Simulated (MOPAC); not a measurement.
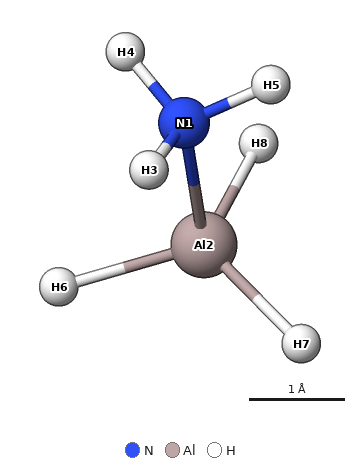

Fig. 1: The structure as given in the input (ball-and-stick view, seen at an oblique angle; atoms are numbered from 1 in the order of the input). Sticks mark near contacts. Bond lengths as drawn: Al–H 1.60 to 1.61 Å, Al–N 2.08 Å and H–N 1.00 to 1.03 Å.

**Run report: AlNH₆, geometry relaxation (part 1 of 2)**

System: AlNH₆.
Method: PM6-D3, closed shell, dispersion D3 (MOPAC 23.2.5).

The atoms were displaced at random from an optimised geometry.

**Input (calc.mop)**
```
BONDS CYCLES=300 DISP GNORM=0.01 EF MULLIK PM6-D3 AUX(PRECISION=6) THREADS=1
AlH6N, PM6-D3

N     -0.286405 +1    -0.095215 +1    -0.949798 +1
Al     0.337566 +1     0.097005 +1     1.024256 +1
H      0.211626 +1     0.558298 +1    -1.557598 +1
H     -1.269466 +1     0.079725 +1    -1.009409 +1
H     -0.102540 +1    -1.050060 +1    -1.297810 +1
H     -0.062537 +1     1.626696 +1     1.246765 +1
H      1.889624 +1    -0.249507 +1     0.803257 +1
H     -0.610277 +1    -1.027067 +1     1.667176 +1
```

Machine: 1 thread of Arm Neoverse N1, 16 GiB of memory available, shared host.

Launch command:
```bash
mopac calc.mop
```

**Output**
```
MOPAC v23.2.5
PM6-D3 CALCULATION RESULTS

 *  PM6-D3     - CORRECT DISPERSION USING D3 METHOD
 *  EF         - USE EF ROUTINE FOR MINIMUM SEARCH
 *  THREADS=1  - MULTI-THREADING NOT USED
 *  CYCLES=    - DO A MAXIMUM OF 300 STEPS
 *  GNORM      - EXIT WHEN GRADIENT NORM DROPS BELOW 0.010
 *  AUX        - OUTPUT AUXILIARY INFORMATION
 *  DISP       - PRINT DISPERSION AND HYDROGEN BOND ENERGIES
 *  BONDS      - FINAL BOND-ORDER MATRIX TO BE PRINTED
 *  MULLIK     - THE MULLIKEN ANALYSIS TO BE PERFORMED
BONDS CYCLES=300 DISP GNORM=0.01 EF MULLIK PM6-D3 AUX(PRECISION=6) THREADS=1
 AlH6N, PM6-D3

   ATOM   CHEMICAL          X               Y               Z
  NUMBER   SYMBOL      (ANGSTROMS)     (ANGSTROMS)     (ANGSTROMS)

     1       N         -0.28640500  *  -0.09521500  *  -0.94979800  *
     2      Al          0.33756600  *   0.09700500  *   1.02425600  *
     3       H          0.21162600  *   0.55829800  *  -1.55759800  *
     4       H         -1.26946600  *   0.07972500  *  -1.00940900  *
     5       H         -0.10254000  *  -1.05006000  *  -1.29781000  *
     6       H         -0.06253700  *   1.62669600  *   1.24676500  *
     7       H          1.88962400  *  -0.24950700  *   0.80325700  *
     8       H         -0.61027700  *  -1.02706700  *   1.66717600  *

          CARTESIAN COORDINATES

    NO.       ATOM           X           Y           Z

     1         N         -0.2864     -0.0952     -0.9498
     2        Al          0.3376      0.0970      1.0243
     3         H          0.2116      0.5583     -1.5576
     4         H         -1.2695      0.0797     -1.0094
     5         H         -0.1025     -1.0501     -1.2978
     6         H         -0.0625      1.6267      1.2468
     7         H          1.8896     -0.2495      0.8033
     8         H         -0.6103     -1.0271      1.6672

           Empirical Formula: H6 N Al  =     8 atoms

      MOLECULAR POINT GROUP   :   C3v

      RHF CALCULATION, NO. OF DOUBLY OCCUPIED LEVELS = 7

          Geometry optimization using EF

          DIAGONAL MATRIX USED AS START HESSIAN
```

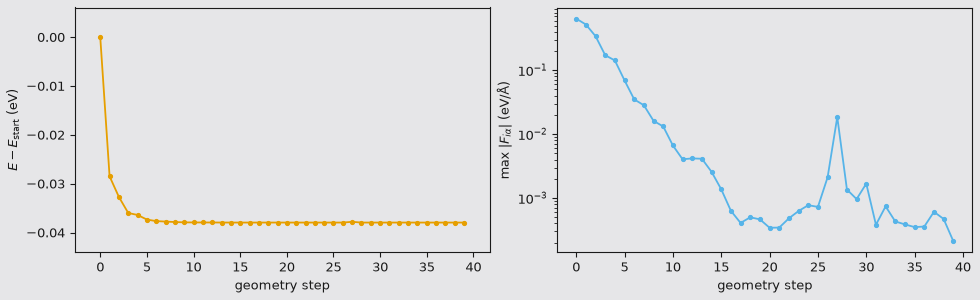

Fig. 2: Progress of the relaxation, step by step (steps are counted from 0).

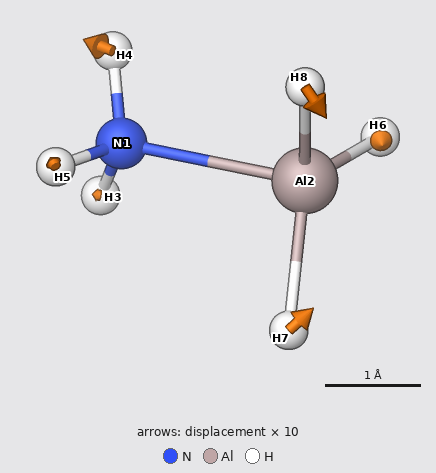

Fig. 3: The starting structure with the displacements as orange arrows, magnified 10 times (ball-and-stick view, seen at a tilt). The two geometries are laid on each other by the best rigid fit. The energy falls by 0.038 eV in 39 geometry steps. Largest force component: 0.64 eV/Å at the start, 0.00021 eV/Å at the end. The atom that moves furthest after the best rigid fit is H8 (0.042 Å). Largest moves by element: H 0.042 Å, N 0.008 Å, Al 0.006 Å. Distances before and after: Al2–H7 1.606 → 1.576 Å, N1–H4 1.000 → 1.022 Å, Al2–H6 1.597 → 1.576 Å, N1–H5 1.033 → 1.022 Å. (Atoms are counted from 1 in the order of the input.)

```
 CYCLE:     1 TIME:   0.016 TIME LEFT:  2.00D  GRAD.:    34.336 HEAT:  68.13512
 CYCLE:     2 TIME:   0.000 TIME LEFT:  2.00D  GRAD.:    17.722 HEAT:  67.47826
 CYCLE:     3 TIME:   0.008 TIME LEFT:  2.00D  GRAD.:    12.687 HEAT:  67.38080
 CYCLE:     4 TIME:   0.000 TIME LEFT:  2.00D  GRAD.:     5.828 HEAT:  67.30528
 CYCLE:     5 TIME:   0.000 TIME LEFT:  2.00D  GRAD.:     5.049 HEAT:  67.29594
 CYCLE:     6 TIME:   0.008 TIME LEFT:  2.00D  GRAD.:     2.831 HEAT:  67.27427
 CYCLE:     7 TIME:   0.000 TIME LEFT:  2.00D  GRAD.:     1.447 HEAT:  67.26688
 CYCLE:     8 TIME:   0.008 TIME LEFT:  2.00D  GRAD.:     1.046 HEAT:  67.26475
 CYCLE:     9 TIME:   0.000 TIME LEFT:  2.00D  GRAD.:     0.784 HEAT:  67.26260
 CYCLE:    10 TIME:   0.000 TIME LEFT:  2.00D  GRAD.:     0.513 HEAT:  67.26102
 CYCLE:    11 TIME:   0.008 TIME LEFT:  2.00D  GRAD.:     0.286 HEAT:  67.26064
 CYCLE:    12 TIME:   0.000 TIME LEFT:  2.00D  GRAD.:     0.197 HEAT:  67.26053
 CYCLE:    13 TIME:   0.000 TIME LEFT:  2.00D  GRAD.:     0.183 HEAT:  67.26040
 CYCLE:    14 TIME:   0.008 TIME LEFT:  2.00D  GRAD.:     0.175 HEAT:  67.26025
 CYCLE:    15 TIME:   0.000 TIME LEFT:  2.00D  GRAD.:     0.116 HEAT:  67.26016
 CYCLE:    16 TIME:   0.000 TIME LEFT:  2.00D  GRAD.:     0.060 HEAT:  67.26013
 CYCLE:    17 TIME:   0.008 TIME LEFT:  2.00D  GRAD.:     0.035 HEAT:  67.26013
 CYCLE:    18 TIME:   0.000 TIME LEFT:  2.00D  GRAD.:     0.024 HEAT:  67.26013
 CYCLE:    19 TIME:   0.008 TIME LEFT:  2.00D  GRAD.:     0.020 HEAT:  67.26013
 CYCLE:    20 TIME:   0.000 TIME LEFT:  2.00D  GRAD.:     0.018 HEAT:  67.26013
 CYCLE:    21 TIME:   0.008 TIME LEFT:  2.00D  GRAD.:     0.017 HEAT:  67.26013
 CYCLE:    22 TIME:   0.000 TIME LEFT:  2.00D  GRAD.:     0.017 HEAT:  67.26013
 CYCLE:    23 TIME:   0.000 TIME LEFT:  2.00D  GRAD.:     0.022 HEAT:  67.26013
 CYCLE:    24 TIME:   0.008 TIME LEFT:  2.00D  GRAD.:     0.028 HEAT:  67.26013
 CYCLE:    25 TIME:   0.000 TIME LEFT:  2.00D  GRAD.:     0.039 HEAT:  67.26013
 CYCLE:    26 TIME:   0.008 TIME LEFT:  2.00D  GRAD.:     0.035 HEAT:  67.26013
 CYCLE:    27 TIME:   0.000 TIME LEFT:  2.00D  GRAD.:     0.103 HEAT:  67.26013
 CYCLE:    28 TIME:   0.000 TIME LEFT:  2.00D  GRAD.:     1.066 HEAT:  67.26357
 CYCLE:    29 TIME:   0.008 TIME LEFT:  2.00D  GRAD.:     0.071 HEAT:  67.26011
 CYCLE:    30 TIME:   0.008 TIME LEFT:  2.00D  GRAD.:     0.049 HEAT:  67.26011
 CYCLE:    31 TIME:   0.000 TIME LEFT:  2.00D  GRAD.:     0.079 HEAT:  67.26011
 CYCLE:    32 TIME:   0.000 TIME LEFT:  2.00D  GRAD.:     0.017 HEAT:  67.26010
 CYCLE:    33 TIME:   0.008 TIME LEFT:  2.00D  GRAD.:     0.034 HEAT:  67.26010
 CYCLE:    34 TIME:   0.000 TIME LEFT:  2.00D  GRAD.:     0.017 HEAT:  67.26010
 CYCLE:    35 TIME:   0.008 TIME LEFT:  2.00D  GRAD.:     0.014 HEAT:  67.26010
 CYCLE:    36 TIME:   0.000 TIME LEFT:  2.00D  GRAD.:     0.013 HEAT:  67.26010
 CYCLE:    37 TIME:   0.000 TIME LEFT:  2.00D  GRAD.:     0.014 HEAT:  67.26010
 CYCLE:    38 TIME:   0.008 TIME LEFT:  2.00D  GRAD.:     0.027 HEAT:  67.26011
 CYCLE:    39 TIME:   0.000 TIME LEFT:  2.00D  GRAD.:     0.020 HEAT:  67.26010
 CYCLE:    40 TIME:   0.008 TIME LEFT:  2.00D  GRAD.:     0.009 HEAT:  67.26010

     GRADIENT =  0.00916 IS LESS THAN CUTOFF =  0.01000

 -------------------------------------------------------------------------------
 BONDS CYCLES=300 DISP GNORM=0.01 EF MULLIK PM6-D3 AUX(PRECISION=6) THREADS=1
 AlH6N, PM6-D3

     GEOMETRY OPTIMISED USING EIGENVECTOR FOLLOWING (EF).
     SCF FIELD WAS ACHIEVED

                              PM6-D3 CALCULATION

          FINAL HEAT OF FORMATION =         67.26010 KCAL/MOL =     281.41626 KJ/MOL

          TOTAL ENERGY            =      -7136.11105 KCAL/MOL = ELECTRONIC ENERGY + CORE-CORE REPULSION
          ENERGY OF ATOMS         =       7204.08086 KCAL/MOL
                              SUM =         67.96980 KCAL/MOL
          DISPERSION ENERGY       =         -0.70970 KCAL/MOL
                              SUM =         67.26010 KCAL/MOL = FINAL HEAT OF FORMATION

          TOTAL ENERGY            =       -309.45106 EV
          ELECTRONIC ENERGY       =       -822.59917 EV
          CORE-CORE REPULSION     =        513.14810 EV
          COSMO AREA              =         95.28 SQUARE ANGSTROMS
          COSMO VOLUME            =         80.20 CUBIC ANGSTROMS

          GRADIENT NORM           =          0.00916          =       0.00324 PER ATOM
          IONIZATION POTENTIAL    =         10.490884 EV
          HOMO LUMO ENERGIES (EV) =        -10.491  1.903
          NO. OF FILLED LEVELS    =          7
          MOLECULAR WEIGHT        =         47.0356         POINT GROUP:  C3v

          MOLECULAR DIMENSIONS (Angstroms)

            Atom       Atom       Distance
            H     6    H     5     3.68654
            H     4    H     7     3.51126
            H     3    H     8     3.41404

          SCF CALCULATIONS        =         41

          WALL-CLOCK TIME         =      0.141 SECONDS
          COMPUTATION TIME        =      0.095 SECONDS

   ATOM   CHEMICAL          X               Y               Z
  NUMBER   SYMBOL      (ANGSTROMS)     (ANGSTROMS)     (ANGSTROMS)

     1       N         -0.28700974  *  -0.09871660  *  -0.95556301  *
     2      Al          0.34027442  *   0.09608617  *   1.02800400  *
     3       H          0.20816654  *   0.55443774  *  -1.56521404  *
     4       H         -1.28709492  *   0.08859640  *  -1.04628242  *
     5       H         -0.11453942  *  -1.04264268  *  -1.30590172  *
     6       H         -0.05360711  *   1.60452386  *   1.25912065  *
     7       H          1.86746381  *  -0.24072792  *   0.83264284  *
     8       H         -0.57571779  *  -1.00829492  *   1.68011472  *

                             CARTESIAN COORDINATES

   1    N       -0.287009741    -0.098716598    -0.955563006
   2   Al        0.340274416     0.096086165     1.028004003
   3    H        0.208166538     0.554437744    -1.565214035
   4    H       -1.287094922     0.088596405    -1.046282419
   5    H       -0.114539415    -1.042642683    -1.305901722
   6    H       -0.053607110     1.604523856     1.259120650
   7    H        1.867463805    -0.240727920     0.832642835
   8    H       -0.575717793    -1.008294918     1.680114717

           Empirical Formula: H6 N Al  =     8 atoms

      MOLECULAR POINT GROUP   :   C3v

                  EIGENVALUES
 -32.86120 -17.87792 -17.87769 -15.04289 -12.48590 -10.49128 -10.49088   1.90299
   4.21412   5.15361   5.15362   5.50472   6.61362   6.61403 118.88746 118.88748
 119.31939 119.69059 119.69068

              NET ATOMIC CHARGES AND DIPOLE CONTRIBUTIONS

  ATOM NO.   TYPE          CHARGE      No. of ELECS.   s-Pop       p-Pop       d-Pop
    1          N          -0.376016        5.3760     1.47259     3.90343
    2         Al           0.053071        2.9469     1.05439     1.86303     0.02951
    3          H           0.221428        0.7786     0.77857
    4          H           0.221430        0.7786     0.77857
    5          H           0.221429        0.7786     0.77857
    6          H          -0.113763        1.1138     1.11376
    7          H          -0.113771        1.1138     1.11377
    8          H          -0.113808        1.1138     1.11381
 DIPOLE           X         Y         Z       TOTAL
 POINT-CHG.    -1.341    -0.416    -4.240     4.466
 HYBRID        -0.327    -0.102    -1.035     1.090
 SUM           -1.668    -0.518    -5.275     5.557

          ATOMIC ORBITAL ELECTRON POPULATIONS

     Atom    s        px        py        pz      x^2-y^2     xz        z^2       yz        xy
    1  N   1.47259   1.21538   1.18665   1.50140
    2 Al   1.05439   0.74708   0.78926   0.32669   0.00713   0.00450   0.00917   0.00367   0.00504
    3  H   0.77857
    4  H   0.77857
    5  H   0.77857
    6  H   1.11376
    7  H   1.11377
    8  H   1.11381

          BONDING CONTRIBUTION OF EACH M.O.

  1.5854  1.9662  1.9661  1.5497  1.4246  2.0218  2.0218 -1.5204 -1.3072 -1.8838
 -1.8838 -2.1777 -1.8319 -1.8319 -0.0063 -0.0063 -0.0401 -0.0231 -0.0231

            (VALENCIES)   BOND ORDERS

     1  N     (3.326)     3  H 0.943     4  H 0.943     5  H 0.943     2 Al 0.488

     2 Al     (3.395)     6  H 0.966     7  H 0.966     8  H 0.966     1  N 0.488

     3  H     (0.951)     1  N 0.943

     4  H     (0.951)     1  N 0.943

     5  H     (0.951)     1  N 0.943

     6  H     (0.987)     2 Al 0.966

     7  H     (0.987)     2 Al 0.966

     8  H     (0.987)     2 Al 0.966

           MULLIKEN POPULATION ANALYSIS

        MULLIKEN POPULATIONS AND CHARGES

      NO.  ATOM   POPULATION      CHARGE
        1    N     5.666450     -0.666450
        2   Al     2.452239      0.547761
        3    H     0.736739      0.263261
        4    H     0.736745      0.263255
        5    H     0.736748      0.263252
        6    H     1.223668     -0.223668
        7    H     1.223681     -0.223681
        8    H     1.223730     -0.223730

          Chemical-Potential Equalization

          Energy                    =                  NaN   kcal/mol
          Pot(1)                    =                  NaN   eV
          Dipole correction(1)      =                  NaN   au

 *                    *
 * JOB ENDED NORMALLY *
 *                    *

 TOTAL JOB TIME:             0.15 SECONDS

 == MOPAC DONE ==
```

**Trajectory as extended XYZ (Å, eV, eV/Å), 40 frames, from step=0 to step=39**
```
8
Properties=species:S:1:pos:R:3:forces:R:3 step=0 energy=2.95462
N    -0.2864   -0.0952   -0.9498    0.6264  -0.3915   0.0107
Al    0.3376    0.0970    1.0243    0.1752  -0.1254   0.2152
H     0.2116    0.5583   -1.5576   -0.0830   0.0034  -0.0232
H    -1.2695    0.0797   -1.0094   -0.5558   0.1165  -0.1957
H    -0.1025   -1.0501   -1.2978   -0.0815   0.2648   0.0625
H    -0.0625    1.6267    1.2468    0.1395  -0.4661  -0.0183
H     1.8896   -0.2495    0.8033   -0.6426   0.1387   0.1610
H    -0.6103   -1.0271    1.6672    0.4219   0.4597  -0.2121
8
Properties=species:S:1:pos:R:3:forces:R:3 step=1 energy=2.92613
N    -0.2830   -0.1042   -0.9475   -0.0364   0.5199  -0.0763
Al    0.3406    0.0968    1.0296    0.2359   0.0055  -0.1091
H     0.2059    0.5613   -1.5624   -0.0809  -0.1492   0.1104
H    -1.2853    0.0877   -1.0245    0.0277  -0.0571  -0.0462
H    -0.1079   -1.0352   -1.2932    0.0273  -0.3061  -0.1429
H    -0.0591    1.6062    1.2462    0.0316  -0.0054   0.0461
H     1.8743   -0.2420    0.8066   -0.2277   0.0418   0.1147
H    -0.5999   -1.0051    1.6437    0.0225  -0.0495   0.1033
8
Properties=species:S:1:pos:R:3:forces:R:3 step=2 energy=2.92191
N    -0.2840   -0.0966   -0.9481   -0.1761  -0.3414  -0.0197
Al    0.3439    0.0957    1.0264   -0.1182  -0.0015   0.0035
H     0.2024    0.5526   -1.5526    0.1057   0.1677  -0.1781
H    -1.2891    0.0837   -1.0319    0.0726  -0.0040  -0.0124
H    -0.1087   -1.0470   -1.3019   -0.0338   0.1762   0.0607
H    -0.0585    1.6005    1.2475    0.0111   0.0788   0.0465
H     1.8656   -0.2380    0.8214    0.1018  -0.0386   0.0364
H    -0.5969   -1.0018    1.6525    0.0369  -0.0373   0.0631
8
Properties=species:S:1:pos:R:3:forces:R:3 step=3 energy=2.91863
N    -0.2861   -0.0991   -0.9504    0.0535   0.0003  -0.0815
Al    0.3441    0.0959    1.0266   -0.1719   0.0014   0.0441
H     0.2043    0.5576   -1.5630   -0.0309  -0.0298   0.0179
H    -1.2869    0.0839   -1.0326   -0.0217  -0.0047  -0.0274
H    -0.1087   -1.0435   -1.3009   -0.0219   0.0333  -0.0016
H    -0.0581    1.6039    1.2538    0.0307  -0.0116   0.0169
H     1.8672   -0.2393    0.8261    0.0690  -0.0284   0.0261
H    -0.5966   -1.0044    1.6595    0.0932   0.0394   0.0055
8
Properties=species:S:1:pos:R:3:forces:R:3 step=4 energy=2.91823
N    -0.2864   -0.0998   -0.9567    0.0135   0.0585   0.1422
Al    0.3434    0.0963    1.0293   -0.0635   0.0007  -0.0276
H     0.2033    0.5571   -1.5633    0.0031   0.0125  -0.0492
H    -1.2872    0.0834   -1.0328   -0.0250  -0.0024  -0.0515
H    -0.1096   -1.0416   -1.3004    0.0002  -0.0636  -0.0627
H    -0.0566    1.6041    1.2577    0.0247  -0.0049   0.0075
H     1.8696   -0.2406    0.8268   -0.0120  -0.0087   0.0299
H    -0.5934   -1.0032    1.6640    0.0589   0.0078   0.0115
8
Properties=species:S:1:pos:R:3:forces:R:3 step=5 energy=2.91729
N    -0.2859   -0.0995   -0.9542   -0.0141   0.0413  -0.0270
Al    0.3420    0.0963    1.0281    0.0460   0.0102  -0.0269
H     0.2023    0.5567   -1.5678   -0.0119  -0.0150   0.0225
H    -1.2883    0.0825   -1.0385    0.0147  -0.0029  -0.0110
H    -0.1104   -1.0417   -1.3054    0.0026  -0.0186  -0.0062
H    -0.0547    1.6034    1.2618    0.0170   0.0121  -0.0007
H     1.8713   -0.2419    0.8304   -0.0694   0.0068   0.0246
H    -0.5887   -1.0013    1.6686    0.0151  -0.0338   0.0247
8
Properties=species:S:1:pos:R:3:forces:R:3 step=6 energy=2.91697
N    -0.2865   -0.0991   -0.9549   -0.0133   0.0042  -0.0203
Al    0.3424    0.0962    1.0271   -0.0350  -0.0008   0.0189
H     0.2017    0.5565   -1.5678    0.0017   0.0017   0.0082
H    -1.2886    0.0822   -1.0417    0.0091   0.0016   0.0008
H    -0.1108   -1.0418   -1.3067    0.0034  -0.0037   0.0026
H    -0.0537    1.6034    1.2640    0.0145   0.0069  -0.0101
H     1.8698   -0.2419    0.8355   -0.0119  -0.0049   0.0031
H    -0.5866   -1.0020    1.6735    0.0315  -0.0050  -0.0032
8
Properties=species:S:1:pos:R:3:forces:R:3 step=7 energy=2.91688
N    -0.2870   -0.0989   -0.9561    0.0048  -0.0132   0.0003
Al    0.3423    0.0962    1.0278   -0.0283   0.0075   0.0023
H     0.2015    0.5567   -1.5682    0.0031   0.0031   0.0048
H    -1.2886    0.0820   -1.0428   -0.0032   0.0047  -0.0007
H    -0.1109   -1.0421   -1.3076    0.0019   0.0094   0.0055
H    -0.0527    1.6037    1.2638    0.0107   0.0068  -0.0105
H     1.8695   -0.2422    0.8370   -0.0060  -0.0051  -0.0018
H    -0.5845   -1.0023    1.6752    0.0170  -0.0133   0.0001
8
Properties=species:S:1:pos:R:3:forces:R:3 step=8 energy=2.91678
N    -0.2872   -0.0989   -0.9566   -0.0025  -0.0098   0.0161
Al    0.3417    0.0963    1.0281   -0.0136   0.0001  -0.0019
H     0.2014    0.5572   -1.5675    0.0103   0.0070  -0.0029
H    -1.2886    0.0822   -1.0441   -0.0037   0.0030   0.0015
H    -0.1110   -1.0418   -1.3080    0.0043   0.0036   0.0020
H    -0.0513    1.6044    1.2624    0.0047   0.0062  -0.0087
H     1.8691   -0.2429    0.8380   -0.0084  -0.0021  -0.0049
H    -0.5819   -1.0038    1.6770    0.0089  -0.0081  -0.0014
8
Properties=species:S:1:pos:R:3:forces:R:3 step=9 energy=2.91671
N    -0.2872   -0.0988   -0.9563   -0.0020  -0.0048   0.0132
Al    0.3410    0.0963    1.0282   -0.0017   0.0028  -0.0061
H     0.2018    0.5579   -1.5664    0.0100   0.0033  -0.0030
H    -1.2885    0.0827   -1.0444   -0.0052   0.0007   0.0017
H    -0.1106   -1.0415   -1.3080    0.0036   0.0030   0.0003
H    -0.0501    1.6055    1.2593    0.0000  -0.0012  -0.0031
H     1.8682   -0.2435    0.8378   -0.0046  -0.0006  -0.0051
H    -0.5795   -1.0058    1.6776   -0.0002  -0.0032   0.0022
8
Properties=species:S:1:pos:R:3:forces:R:3 step=10 energy=2.91670
N    -0.2871   -0.0988   -0.9558   -0.0033   0.0003   0.0037
Al    0.3407    0.0963    1.0281    0.0013  -0.0042  -0.0030
H     0.2022    0.5582   -1.5657    0.0066   0.0003  -0.0005
H    -1.2884    0.0829   -1.0441   -0.0026  -0.0005   0.0008
H    -0.1103   -1.0413   -1.3078    0.0026   0.0010  -0.0002
H    -0.0498    1.6057    1.2578   -0.0023   0.0007   0.0006
H     1.8678   -0.2437    0.8371   -0.0032  -0.0001  -0.0035
H    -0.5791   -1.0066    1.6776    0.0009   0.0026   0.0020
8
Properties=species:S:1:pos:R:3:forces:R:3 step=11 energy=2.91669
N    -0.2870   -0.0988   -0.9555   -0.0038   0.0013  -0.0010
Al    0.3406    0.0962    1.0279    0.0007   0.0006  -0.0004
H     0.2026    0.5583   -1.5654    0.0040  -0.0004   0.0009
H    -1.2884    0.0829   -1.0439   -0.0005  -0.0004   0.0000
H    -0.1101   -1.0412   -1.3076    0.0019  -0.0001  -0.0004
H    -0.0499    1.6058    1.2574   -0.0015  -0.0027   0.0010
H     1.8677   -0.2437    0.8365   -0.0015  -0.0006  -0.0027
H    -0.5790   -1.0066    1.6777    0.0007   0.0023   0.0027
```
